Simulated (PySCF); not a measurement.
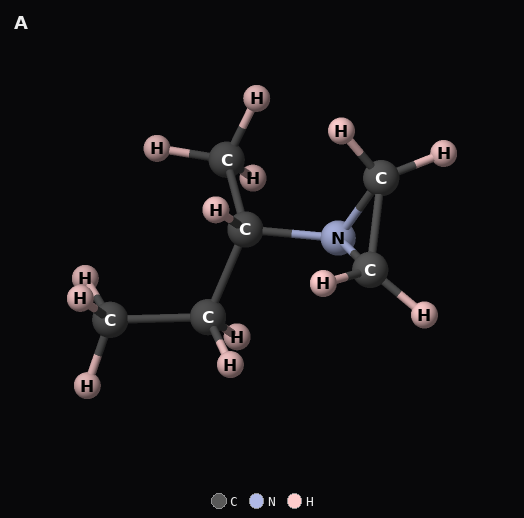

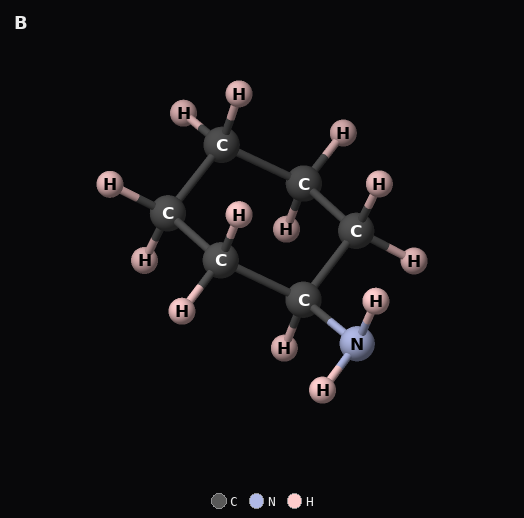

2 stationary structures of one formula. Geometries: PBE0-D3(BJ)/def2-SVP. Electronic energies: PBE0-D3(BJ)/def2-SVP (PySCF 2.14.0), without zero-point energy. No frequency run is at hand to confirm each as a minimum. Each is one conformer, not always the lowest.

Are they conformers, stereoisomers or constitutional isomers?

They are constitutional isomers of C6H13N: A `CC[C@H](C)N1CC1`, B `NC1CCCCC1`.

Rank them by energy, lowest first.

B is lowest; A lies 35.8 kcal/mol above it.

Of two timed runs behind this (PBE0-D3(BJ)/def2-SVP geometry optimisation; inputs of 20 atoms), the shorter took 34 s of wall time and the longer 44 s, on one thread (processor not recorded).
